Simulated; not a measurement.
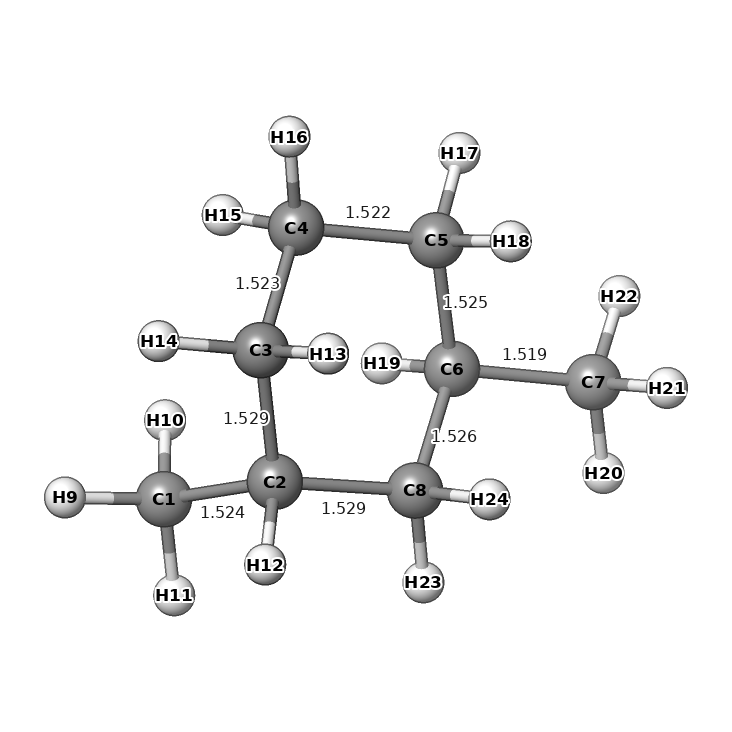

Bond lengths are marked in Å; every bond is drawn as one stick. The computed structure is the end point of a PBE0-D4/def2-TZVP optimisation. No frequency run is at hand to confirm it as a minimum.

**Which of the marked bonds are single, double, triple or aromatic?**

C1–C2 single; C2–C3 single; C2–C8 single; C3–C4 single; C4–C5 single; C5–C6 single; C6–C7 single; C6–C8 single.

**Give the structure as SMILES.**

C[C@@H]1CCC[C@@H](C)C1

Timing: the PBE0-D4/def2-TZVP relaxation behind this (24 atoms in its input) took 35 s on one NVIDIA H100 GPU, with 4 threads of AMD EPYC 7R13. The host and GPU were shared with other jobs. The program was a development build.
